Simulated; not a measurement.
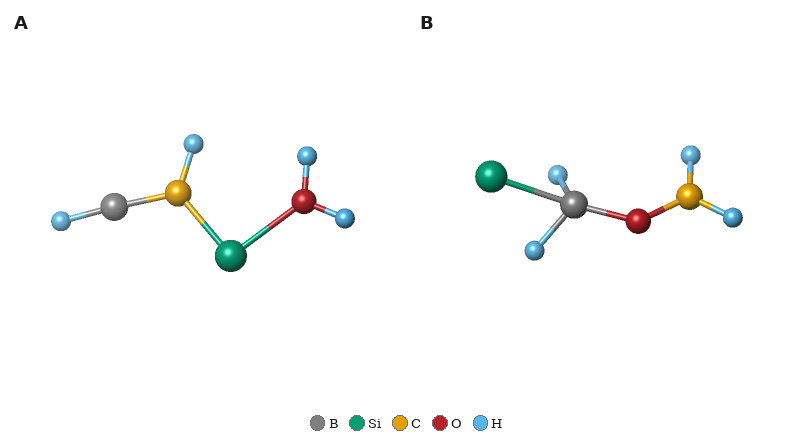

2 stationary structures of one formula. Charge +1, singlet. Geometries: PBE0-D4/def2-TZVP. Electronic energies: r2SCAN-D4/def2-TZVPP, without zero-point energy. No frequency run is at hand to confirm each as a minimum. Each is one conformer, not always the lowest.

**Which structure is the most stable?**

A is lowest (Cs); B lies 105.2 kJ/mol above it (C1).

Of two timed runs behind this (r2SCAN-D4/def2-TZVPP; inputs of 8 atoms), the shorter needed 3.3 s of wall time and the longer 4 s, on 2 threads of Intel Xeon Platinum 8259CL. The hosts were shared, and the program was a development build.
